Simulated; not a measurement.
# ZnCd3: structure types compared, part 2 of 3

2 trial structures of ZnCd3 are relaxed, then compared.

DFT PBE, scalar-relativistic, plane waves, PAW. Earlier steps stand in the parts before.

### Step 5. Rattled and relaxed without symmetry (candidate A)

Atoms are moved at random (σ = 0.1 Å a coordinate) and the cell is strained at random by about 1.5 %.

The input, input.yaml:

```yaml
crystal:
  lattice:
    - [-4.4036304813, 0.0678306583, 0.0674826475]
    - [0.0674826475, -0.0339055908, -4.1724825311]
    - [0.1356613166, -8.9584569014, -0.0678111817]
  atoms:
    - { symbol: Zn, position: [1.0238094792, 0.0222460873, 0.4892844813] }
    - { symbol: Zn, position: [0.9880660946, 1.0219383352, 0.9916140249] }
    - { symbol: Cd, position: [0.9942879658, 0.4872898399, 0.7594707124] }
    - { symbol: Cd, position: [1.0235050328, 0.4643787155, 0.2496902584] }
    - { symbol: Cd, position: [0.4696923061, 0.4929954528, 1.0007354717] }
    - { symbol: Cd, position: [0.5017832362, 0.5281121439, 0.5049331014] }
    - { symbol: Cd, position: [0.5009315739, -0.0088571657, 0.7560395127] }
    - { symbol: Cd, position: [0.4979243113, -0.0081034089, 0.2482324372] }
basis:
  ecutwfc: 420
kpoints:
  mp_grid: { grid: [6, 6, 4] }
hamiltonian:
  xc: pbe
scf:
  occupations: { method: gaussian, width: 0.1 }
output:
  forces: true
  stress: true
  eigenvalues: true
relax:
  adjacent_minimum: "off"
  f_tol: 0.015
  max_steps: 120
  cell: { stress_tol: 0.15 }
```

The run is started by

```
> dft run input.yaml --threads 1 --pin off --max-ram 2560MiB --backend cpu --events-out ev --progress --plain --runs-dir out
```

Log:

```text
Warning: RAYON_NUM_THREADS=1 ignored (pool sized by the plan → 1); use --threads N
Engine: dft, aarch64-unknown-linux-gnu
Pseudopotentials: kind: paw
Pseudopotential: Zn, paw, valence charge 12, recommended cutoff 420 eV (normal), Zn.paw
Pseudopotential: Cd, paw, valence charge 20, recommended cutoff 420 eV (normal), Cd.paw
Functional definition: PBE
  parameter kappa = 0.804
  parameter beta = 0.06672455060314922
  exchange = pbe_x(kappa = kappa, mu = beta*pi^2/3)
  correlation = pbe_c(beta = beta)
Crystal: 8 atoms, lattice volume = 164.515 Å³
Basis set: ecut = 420 eV, 3207 PW (Γ), exchange–correlation on 60×60×120 points (8 copies of the dense FFT grid, shifted against one another)
Bands: 87, of which v1, the nominal top of the filled ones, is band 72 counted from 1 (71 counted from 0)
Symmetry: 1 space group operations
Space group: P1 (ITA 1), of the structure as read, at distance tolerance 5.5e-5 Å
k-points: 76 of 144 (time reversal used)
Non-local potential: Zn, projectors of the file, l = 0: 2, l = 1: 2, l = 2: 3, l = 3: 1
Non-local potential: Cd, projectors of the file, l = 0: 3, l = 1: 2, l = 2: 2, l = 3: 1
PAW form: soft (Blöchl's): semilocal exchange-correlation on the pseudo side does not see the compensation charge
PAW one-centre angular grid: Zn, 590 points (default); XC on 64 Gauss nodes
PAW one-centre angular grid: Cd, 590 points (default); XC on 64 Gauss nodes
Initial density: superposition of atomic densities (neutral atoms: chi_scale 0, normalization atom), corrected by the library's trained network
Initial wavefunctions: pseudopotential atomic-orbital guess
Functional: x = pbe(κ = 0.804, μ = 0.2195149727645171), c = pbe(β = 0.06672455060314922)
SCF iter   1: F=—  HF=-56164.132063 eV  |F-HF|=—  |Δ(HF+E_count)|=         —  Δρ=8.74e-4  dr2=2.19e-3  ethr=1.77e-3  ⟨swp⟩=5.4  Hψ=22080  notcnv=0  defer=157
preconditioner: auto → Kerker (q_TF=auto, 2.668 Å⁻¹)  [metal: Δε(μ)=0.014 eV  Ē_g=12.299 eV  σ=0.100 eV  W_gap=0.08  n_scr=54 (ndim 8)  ℏωp=28.4 eV  f_vac=0.000  D(μ)=3.05/eV (n_scr^D=16)]
SCF iter   2: F=—  HF=-56164.133740 eV  |F-HF|=—  |Δ(HF+E_count)|=   1.68e-3  Δρ=5.39e-4  dr2=9.99e-4  ethr=1.52e-6  ⟨swp⟩=2.4  Hψ=12798  notcnv=0  defer=203
SCF iter   3: F=—  HF=-56164.133799 eV  |F-HF|=—  |Δ(HF+E_count)|=   5.83e-5  Δρ=3.90e-4  dr2=3.08e-4  ethr=6.94e-7  ⟨swp⟩=2.0  Hψ=7348  notcnv=0  defer=203
SCF iter   4: F=—  HF=-56164.133689 eV  |F-HF|=—  |Δ(HF+E_count)|=   1.09e-4  Δρ=9.74e-5  dr2=4.10e-5  ethr=2.14e-7  ⟨swp⟩=2.0  Hψ=7494  notcnv=0  defer=203
SCF iter   5: F=—  HF=-56164.133663 eV  |F-HF|=—  |Δ(HF+E_count)|=   2.62e-5  Δρ=4.48e-5  dr2=6.69e-6  ethr=2.84e-8  ⟨swp⟩=2.0  Hψ=7340  notcnv=0  defer=203
SCF iter   6: F=—  HF=-56164.133663 eV  |F-HF|=—  |Δ(HF+E_count)|=   3.40e-7  Δρ=1.51e-5  dr2=5.09e-7  ethr=4.65e-9  ⟨swp⟩=2.0  Hψ=7316  notcnv=0  defer=203
SCF iter   7: F=—  HF=-56164.133663 eV  |F-HF|=—  |Δ(HF+E_count)|=   1.41e-7  Δρ=1.61e-5  dr2=2.71e-7  ethr=6.94e-11  ⟨swp⟩=9.9  Hψ=31965  notcnv=0
SCF iter   8: F=-56164.133663 eV  HF=-56164.133663 eV  |F-HF|=1.07e-8  |Δ(HF+E_count)|=   1.54e-7  Δρ=3.20e-6  dr2=1.55e-8  ethr=6.94e-11  ⟨swp⟩=2.5  Hψ=18502  notcnv=0
SCF 1 converged in 8 iterations: F = -56164.133663 eV  dr2 = 1.55e-8
relax step   1: F+E_penalty+E_count = -56164.13366279 eV  Δ(F+E_penalty+E_count) = +0.000e0 eV  max|allowed force component| = 4.577e-1 eV/Å  Δτ_max = 0.0000 Å  P = +2.107 GPa  Ω = 164.515 Å³  (8 SCF iters, dr2 threshold 1.00e-7 eV, accepted)
Crystal: 8 atoms, lattice volume = 171.003 Å³
Basis set: ecut = 420 eV, 3351 PW (Γ), exchange–correlation on 60×60×120 points (8 copies of the dense FFT grid, shifted against one another)
Initial density: handed on by an earlier stage of this run
Initial wavefunctions: those handed on with the density
iter 1 solved again at ethr=1.10e-5 eV; its pass at ethr=3.10e-3 eV (dr2=1.58e-2 eV) is discarded
SCF iter   1: F=—  HF=-56164.302827 eV  |F-HF|=—  |Δ(HF+E_count)|=         —  Δρ=3.39e-3  dr2=1.68e-2  ethr=1.10e-5  ⟨swp⟩=2.2  Hψ=35818  notcnv=0
preconditioner: auto → Kerker (q_TF=auto, 2.651 Å⁻¹)  [metal: Δε(μ)=0.033 eV  Ē_g=12.099 eV  σ=0.100 eV  W_gap=0.18  n_scr=54 (ndim 8)  ℏωp=27.8 eV  f_vac=0.000  D(μ)=2.51/eV (n_scr^D=16)]
SCF iter   2: F=—  HF=-56164.300445 eV  |F-HF|=—  |Δ(HF+E_count)|=   2.38e-3  Δρ=1.69e-3  dr2=4.89e-3  ethr=1.10e-5  ⟨swp⟩=3.0  Hψ=10696  notcnv=0
SCF iter   3: F=—  HF=-56164.300259 eV  |F-HF|=—  |Δ(HF+E_count)|=   1.85e-4  Δρ=9.21e-4  dr2=1.29e-3  ethr=3.39e-6  ⟨swp⟩=2.3  Hψ=9019  notcnv=0
SCF iter   4: F=—  HF=-56164.299948 eV  |F-HF|=—  |Δ(HF+E_count)|=   3.12e-4  Δρ=3.49e-4  dr2=1.88e-4  ethr=8.97e-7  ⟨swp⟩=2.1  Hψ=8411  notcnv=0
SCF iter   5: F=—  HF=-56164.299900 eV  |F-HF|=—  |Δ(HF+E_count)|=   4.77e-5  Δρ=1.19e-4  dr2=2.36e-5  ethr=1.31e-7  ⟨swp⟩=2.1  Hψ=8541  notcnv=0
SCF iter   6: F=—  HF=-56164.299900 eV  |F-HF|=—  |Δ(HF+E_count)|=   3.68e-7  Δρ=2.39e-5  dr2=2.20e-6  ethr=1.64e-8  ⟨swp⟩=2.8  Hψ=9791  notcnv=0
SCF iter   7: F=-56164.299899 eV  HF=-56164.299900 eV  |F-HF|=7.61e-7  |Δ(HF+E_count)|=   2.13e-7  Δρ=1.75e-5  dr2=5.94e-7  ethr=5.56e-10  ⟨swp⟩=7.4  Hψ=30213  notcnv=0
SCF 2 converged in 7 iterations: F = -56164.299899 eV  dr2 = 5.94e-7
relax step   2: F+E_penalty+E_count = -56164.29989913 eV  Δ(F+E_penalty+E_count) = -1.662e-1 eV  max|allowed force component| = 1.380e-1 eV/Å  Δτ_max = 0.1222 Å  P = -0.367 GPa  Ω = 171.003 Å³  energy of the carried Pulay correction = -2.683e-3 eV  (7 SCF iters, dr2 threshold 8.00e-7 eV, accepted)
Crystal: 8 atoms, lattice volume = 169.087 Å³
Basis set: ecut = 420 eV, 3323 PW (Γ), exchange–correlation on 60×60×120 points (8 copies of the dense FFT grid, shifted against one another)
iter 1 solved again at ethr=3.39e-6 eV; its pass at ethr=3.10e-3 eV (dr2=4.89e-3 eV) is discarded
SCF iter   1: F=—  HF=-56164.350301 eV  |F-HF|=—  |Δ(HF+E_count)|=         —  Δρ=2.24e-3  dr2=4.92e-3  ethr=3.39e-6  ⟨swp⟩=3.0  Hψ=36500  notcnv=0
preconditioner: auto → Kerker (q_TF=auto, 2.656 Å⁻¹)  [metal: Δε(μ)=0.003 eV  Ē_g=12.115 eV  σ=0.100 eV  W_gap=0.02  n_scr=54 (ndim 8)  ℏωp=28.0 eV  f_vac=0.000  D(μ)=2.24/eV (n_scr^D=8)]
SCF iter   2: F=—  HF=-56164.350504 eV  |F-HF|=—  |Δ(HF+E_count)|=   2.04e-4  Δρ=1.38e-3  dr2=2.17e-3  ethr=3.39e-6  ⟨swp⟩=1.0  Hψ=6612  notcnv=0
SCF iter   3: F=—  HF=-56164.350857 eV  |F-HF|=—  |Δ(HF+E_count)|=   3.52e-4  Δρ=3.13e-4  dr2=1.03e-4  ethr=1.50e-6  ⟨swp⟩=2.0  Hψ=10261  notcnv=0
SCF iter   4: F=—  HF=-56164.350806 eV  |F-HF|=—  |Δ(HF+E_count)|=   5.04e-5  Δρ=2.05e-4  dr2=4.14e-5  ethr=7.13e-8  ⟨swp⟩=3.0  Hψ=9304  notcnv=0
SCF iter   5: F=—  HF=-56164.350791 eV  |F-HF|=—  |Δ(HF+E_count)|=   1.56e-5  Δρ=5.36e-5  dr2=4.97e-6  ethr=2.87e-8  ⟨swp⟩=2.0  Hψ=8496  notcnv=0
SCF iter   6: F=—  HF=-56164.350790 eV  |F-HF|=—  |Δ(HF+E_count)|=   1.77e-7  Δρ=1.91e-5  dr2=8.45e-7  ethr=3.45e-9  ⟨swp⟩=2.0  Hψ=8318  notcnv=0
SCF iter   7: F=-56164.350790 eV  HF=-56164.350790 eV  |F-HF|=2.25e-8  |Δ(HF+E_count)|=   1.33e-7  Δρ=4.54e-6  dr2=4.44e-8  ethr=5.56e-10  ⟨swp⟩=6.2  Hψ=29017  notcnv=0
SCF 3 converged in 7 iterations: F = -56164.350790 eV  dr2 = 4.44e-8
relax step   3: F+E_penalty+E_count = -56164.35079029 eV  Δ(F+E_penalty+E_count) = -5.089e-2 eV  max|allowed force component| = 7.908e-3 eV/Å  Δτ_max = 0.0955 Å  P = -0.065 GPa  Ω = 169.087 Å³  energy of the carried Pulay correction = -1.902e-3 eV  (7 SCF iters, dr2 threshold 8.00e-7 eV, accepted)
[... 11 lines left out ...]
relax step   4: F+E_penalty+E_count = -56164.35627104 eV  Δ(F+E_penalty+E_count) = -5.481e-3 eV  max|allowed force component| = 8.248e-2 eV/Å  Δτ_max = 0.0727 Å  P = +0.449 GPa  Ω = 167.666 Å³  energy of the carried Pulay correction = -1.316e-3 eV  (6 SCF iters, dr2 threshold 8.00e-7 eV, accepted)
[... 11 lines left out ...]
relax step   5: F+E_penalty+E_count = -56164.37240936 eV  Δ(F+E_penalty+E_count) = -1.614e-2 eV  max|allowed force component| = 2.112e-2 eV/Å  Δτ_max = 0.0387 Å  P = -0.049 GPa  Ω = 169.052 Å³  energy of the carried Pulay correction = -1.887e-3 eV  (6 SCF iters, dr2 threshold 8.00e-7 eV, accepted)
Crystal: 8 atoms, lattice volume = 169.391 Å³
Basis set: ecut = 420 eV, 3347 PW (Γ), exchange–correlation on 60×60×120 points (8 copies of the dense FFT grid, shifted against one another)
iter 1 solved again at ethr=1.37e-6 eV; its pass at ethr=3.10e-3 eV (dr2=1.98e-3 eV) is discarded
SCF iter   1: F=—  HF=-56164.369792 eV  |F-HF|=—  |Δ(HF+E_count)|=         —  Δρ=1.07e-3  dr2=1.98e-3  ethr=1.37e-6  ⟨swp⟩=3.1  Hψ=40399  notcnv=0
preconditioner: auto → Kerker (q_TF=auto, 2.655 Å⁻¹)  [metal: Δε(μ)=0.046 eV  Ē_g=12.122 eV  σ=0.100 eV  W_gap=0.26  n_scr=54 (ndim 8)  ℏωp=28.0 eV  f_vac=0.000  D(μ)=2.38/eV (n_scr^D=8)]
SCF iter   2: F=—  HF=-56164.369800 eV  |F-HF|=—  |Δ(HF+E_count)|=   7.62e-6  Δρ=7.39e-4  dr2=1.02e-3  ethr=1.37e-6  ⟨swp⟩=1.0  Hψ=6612  notcnv=0
SCF iter   3: F=—  HF=-56164.369879 eV  |F-HF|=—  |Δ(HF+E_count)|=   7.96e-5  Δρ=2.87e-4  dr2=1.05e-4  ethr=7.09e-7  ⟨swp⟩=2.0  Hψ=7894  notcnv=0
SCF iter   4: F=—  HF=-56164.369793 eV  |F-HF|=—  |Δ(HF+E_count)|=   8.61e-5  Δρ=8.91e-5  dr2=9.76e-6  ethr=7.26e-8  ⟨swp⟩=3.0  Hψ=10419  notcnv=0
SCF iter   5: F=—  HF=-56164.369791 eV  |F-HF|=—  |Δ(HF+E_count)|=   2.16e-6  Δρ=2.77e-5  dr2=1.30e-6  ethr=6.78e-9  ⟨swp⟩=2.1  Hψ=10910  notcnv=0
SCF iter   6: F=-56164.369791 eV  HF=-56164.369791 eV  |F-HF|=8.82e-9  |Δ(HF+E_count)|=   8.84e-8  Δρ=7.70e-6  dr2=1.08e-7  ethr=5.56e-10  ⟨swp⟩=7.6  Hψ=31642  notcnv=0
SCF 6 converged in 6 iterations: F = -56164.369791 eV  dr2 = 1.08e-7
relax step   6: F+E_penalty+E_count = -56164.36979096 eV  Δ(F+E_penalty+E_count) = +2.618e-3 eV  max|allowed force component| = 4.100e-3 eV/Å  Δτ_max = 0.0181 Å  P = -0.046 GPa  Ω = 169.391 Å³  energy of the carried Pulay correction = -2.026e-3 eV  (6 SCF iters, dr2 threshold 8.00e-7 eV, rejected (line search))
Crystal: 8 atoms, lattice volume = 168.979 Å³
Basis set: ecut = 420 eV, 3305 PW (Γ), exchange–correlation on 60×60×120 points (8 copies of the dense FFT grid, shifted against one another)
iter 1 solved again at ethr=4.51e-7 eV; its pass at ethr=3.10e-3 eV (dr2=6.50e-4 eV) is discarded
SCF iter   1: F=—  HF=-56164.379804 eV  |F-HF|=—  |Δ(HF+E_count)|=         —  Δρ=5.99e-4  dr2=6.69e-4  ethr=4.51e-7  ⟨swp⟩=3.7  Hψ=38980  notcnv=0
preconditioner: auto → Kerker (q_TF=auto, 2.657 Å⁻¹)  [metal: Δε(μ)=0.027 eV  Ē_g=12.130 eV  σ=0.100 eV  W_gap=0.15  n_scr=54 (ndim 8)  ℏωp=28.0 eV  f_vac=0.000  D(μ)=1.69/eV (n_scr^D=2)]
SCF iter   2: F=—  HF=-56164.379818 eV  |F-HF|=—  |Δ(HF+E_count)|=   1.41e-5  Δρ=4.24e-4  dr2=3.54e-4  ethr=4.51e-7  ⟨swp⟩=1.0  Hψ=6612  notcnv=0
SCF iter   3: F=—  HF=-56164.379796 eV  |F-HF|=—  |Δ(HF+E_count)|=   2.20e-5  Δρ=1.43e-4  dr2=2.87e-5  ethr=2.46e-7  ⟨swp⟩=2.0  Hψ=7680  notcnv=0
SCF iter   4: F=—  HF=-56164.379783 eV  |F-HF|=—  |Δ(HF+E_count)|=   1.32e-5  Δρ=4.12e-5  dr2=2.06e-6  ethr=1.99e-8  ⟨swp⟩=3.0  Hψ=10246  notcnv=0
SCF iter   5: F=—  HF=-56164.379794 eV  |F-HF|=—  |Δ(HF+E_count)|=   1.06e-5  Δρ=1.43e-5  dr2=2.98e-7  ethr=1.43e-9  ⟨swp⟩=2.1  Hψ=10745  notcnv=0
SCF iter   6: F=—  HF=-56164.379794 eV  |F-HF|=—  |Δ(HF+E_count)|=  2.40e-10  Δρ=3.77e-6  dr2=2.27e-8  ethr=2.07e-10  ⟨swp⟩=2.0  Hψ=10213  notcnv=0
SCF iter   7: F=—  HF=-56164.379794 eV  |F-HF|=—  |Δ(HF+E_count)|=   3.67e-9  Δρ=1.32e-6  dr2=2.39e-9  ethr=1.58e-11  ⟨swp⟩=2.1  Hψ=9492  notcnv=0
Step cancelled. What follows is not a result of the run: it is the report of the last solve that finished, which converged after 6 SCF iterations.
Free energy (F): -56164.369791 eV
Harris-Foulkes:  -56164.369791 eV  (|F-HF|=8.82e-9)
Internal energy: -56164.357853 eV  (E = F + TS)
E sigma→0 (E₀):  -56164.363822 eV
Entropy (-TS):   -0.011938 eV (-1.492 meV/atom)
Fermi energy:    13.028333 eV
--- Per-component energies (eV) ---
  E_band       = -2406.285654
  E_kinetic    = 3288.264989
  E_local      = -21501.923782  (includes V_loc(G=0)·N_el)
  E_nonlocal   = 1416.400392
  E_hartree    = 9922.331987
  E_xc         = -1336.064493
  E_vxc        = -1435.314757  (∫ρ·V_xc dr)
  E_paw        = -28144.770376  (= ΣΔE_a)
  E_vpaw       = -4018.372360  (= ΣTr[D̂ρ^β])
  E_aug_tail   = 0.000119  (compensation charges beyond the density's cutoff)
  E_ewald      = -19808.596690
  E_smearing   = -0.011938  (= −TS)
  E_closure    = -0.000000  (closes the sum)
  Σ components = -56164.369791   (vs F -56164.369791, Δ=0.00e0)
--- Forces (eV/Å), atoms counted from 1 ---
  atom   1  Zn    -0.00092250     0.00409735    -0.00085523
  atom   2  Zn     0.00036913     0.00173184    -0.00121958
  atom   3  Cd     0.00069068    -0.00067093     0.00080809
  atom   4  Cd     0.00081375    -0.00192110     0.00246167
  atom   5  Cd    -0.00025298    -0.00187370     0.00049942
  atom   6  Cd    -0.00181028    -0.00157715    -0.00248978
  atom   7  Cd     0.00095891     0.00070090    -0.00004791
  atom   8  Cd     0.00016074    -0.00050939     0.00086341
  max |Σ_I F_I| component: 2.22e-5 eV/Å
--- Stress (GPa, compression-positive) ---
       -0.073417       0.070092       0.557704
        0.070092      -0.200535       0.056386
        0.557704       0.056386      -0.060614
  P = ⅓ Tr σ = -0.1115 GPa (-1.115 kbar)
--- Band table (eV; the first three rows and the last of 76) ---
  k-point 0: bands = ["-90.0034", "-90.0028", "-89.9975", "-89.9968", "-89.9946", "-89.9940", "-51.0787", "-51.0753", "-51.0688", "-51.0624", "-51.0583", "-51.0522", "-51.0522", "-51.0511", "-51.0452", "-51.0428", "-51.0419", "-51.0405", "-51.0392", "-51.0379", "-51.0373", "-51.0352", "-51.0275", "-51.0268", "3.1735", "3.3043", "3.3209", "3.3605", "3.4359", "3.5676", "3.6262", "3.6289", "3.7342", "3.8452", "3.9550", "3.9671", "3.9876", "4.0200", "4.0303", "4.0314", "4.0603", "4.0928", "4.1905", "4.2699", "4.3217", "4.3922", "4.4138", "4.4728", "4.4742", "4.5251", "4.6443", "4.8042", "4.8088", "4.8433", "4.8888", "5.7194", "5.7280", "5.7665", "5.7854", "5.8196", "5.8286", "5.8861", "5.8892", "5.8920", "5.9028", "6.5526", "6.5764", "12.1841", "12.2171", "12.3264", "13.7943", "14.4699", "14.4915", "14.5377", "14.6341", "14.6640", "15.4088", "15.4819", "15.5594", "16.6783", "16.7772", "17.7609", "19.4587", "19.8625", "19.9558", "20.3207", "20.5483"]
  k-point 1: bands = ["-90.0034", "-90.0028", "-89.9975", "-89.9968", "-89.9946", "-89.9940", "-51.0783", "-51.0758", "-51.0680", "-51.0635", "-51.0577", "-51.0536", "-51.0520", "-51.0511", "-51.0439", "-51.0425", "-51.0409", "-51.0407", "-51.0398", "-51.0379", "-51.0374", "-51.0360", "-51.0275", "-51.0268", "3.2077", "3.3391", "3.3412", "3.3427", "3.4736", "3.5081", "3.6175", "3.6459", "3.6683", "3.7603", "3.7774", "3.9116", "4.0041", "4.0364", "4.0516", "4.0742", "4.1826", "4.2137", "4.3113", "4.3192", "4.3739", "4.4391", "4.4398", "4.4486", "4.4756", "4.5324", "4.6276", "4.7324", "4.7441", "4.8480", "4.8800", "5.4711", "5.7510", "5.7829", "5.7919", "5.8140", "5.8223", "5.8224", "5.8667", "5.8693", "5.8968", "5.9008", "7.8237", "11.0464", "12.3886", "12.4221", "13.8367", "13.8735", "14.0065", "14.3873", "14.5486", "15.1613", "15.8814", "16.4410", "16.4762", "17.1110", "17.2252", "17.9358", "18.8975", "19.1972", "19.2723", "19.4740", "19.5968"]
  k-point 2: bands = ["-90.0034", "-90.0029", "-89.9974", "-89.9968", "-89.9946", "-89.9940", "-51.0774", "-51.0768", "-51.0662", "-51.0657", "-51.0562", "-51.0557", "-51.0517", "-51.0513", "-51.0421", "-51.0417", "-51.0415", "-51.0411", "-51.0386", "-51.0380", "-51.0378", "-51.0372", "-51.0275", "-51.0268", "3.2836", "3.2843", "3.4011", "3.4019", "3.4534", "3.4541", "3.5840", "3.5848", "3.6984", "3.6993", "3.7749", "3.7757", "4.0460", "4.0471", "4.0533", "4.0536", "4.3098", "4.3105", "4.3252", "4.3255", "4.4751", "4.4758", "4.5425", "4.5427", "4.5778", "4.5786", "4.5804", "4.5812", "4.7991", "4.8011", "4.8617", "4.8623", "5.8017", "5.8021", "5.8069", "5.8073", "5.8078", "5.8082", "5.8241", "5.8246", "5.8964", "5.8968", "9.3407", "9.3420", "12.9673", "12.9695", "13.0021", "13.0044", "14.1782", "14.1794", "14.7834", "14.7845", "17.7710", "17.7772", "17.8129", "17.8186", "17.9596", "17.9645", "18.2361", "18.2383", "18.3247", "18.3267", "18.6394"]
  k-point 75: bands = ["-90.0032", "-90.0027", "-89.9973", "-89.9967", "-89.9949", "-89.9943", "-51.0818", "-51.0813", "-51.0602", "-51.0598", "-51.0569", "-51.0564", "-51.0501", "-51.0496", "-51.0480", "-51.0475", "-51.0454", "-51.0448", "-51.0370", "-51.0365", "-51.0339", "-51.0334", "-51.0260", "-51.0253", "3.3975", "3.3982", "3.4764", "3.4774", "3.6421", "3.6427", "3.7405", "3.7412", "3.7451", "3.7455", "3.9317", "3.9326", "4.0077", "4.0082", "4.0844", "4.0854", "4.0904", "4.0905", "4.2147", "4.2151", "4.3594", "4.3603", "4.3815", "4.3824", "4.4379", "4.4383", "4.5942", "4.5946", "4.6650", "4.6654", "5.7237", "5.7241", "5.7537", "5.7541", "5.7983", "5.7987", "5.8029", "5.8033", "5.8298", "5.8303", "8.7912", "8.7936", "8.9786", "8.9803", "9.8641", "9.8663", "10.0878", "10.0893", "13.3268", "13.3273", "13.5182", "13.5203", "14.4131", "14.4172", "14.6268", "14.6288", "21.2629", "21.2697", "21.8335", "21.8365", "22.4106", "22.4183", "22.6205"]
End of that report.
Error: SIGTERM received: cancelled by the caller after 7 completed SCF iterations
```

It took 13 min on 1 thread of Arm Neoverse V2, shared host.

The run hit its time limit, so its numbers aren't used.

### Step 6. Candidate B: BiF3 (D0_3) type (Fm-3m, No. 225)

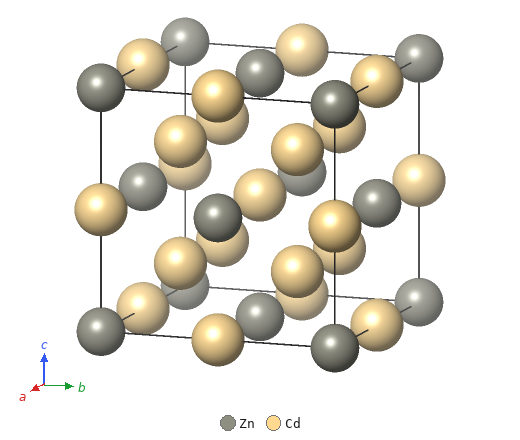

The start of candidate B, seen slightly off an axis (zinc grey, cadmium orange); 1×1×1 cells, with atoms on the faces drawn twice.

```
CELL_PARAMETERS angstrom
0.00000 3.65742 3.65742
3.65742 0.00000 3.65742
3.65742 3.65742 0.00000
ATOMIC_POSITIONS crystal
Zn 0.00000 0.00000 0.00000
Cd 0.50000 0.50000 0.50000
Cd 0.25000 0.25000 0.25000
Cd 0.75000 0.75000 0.75000
```

(Part 2 of 3 ends here.)
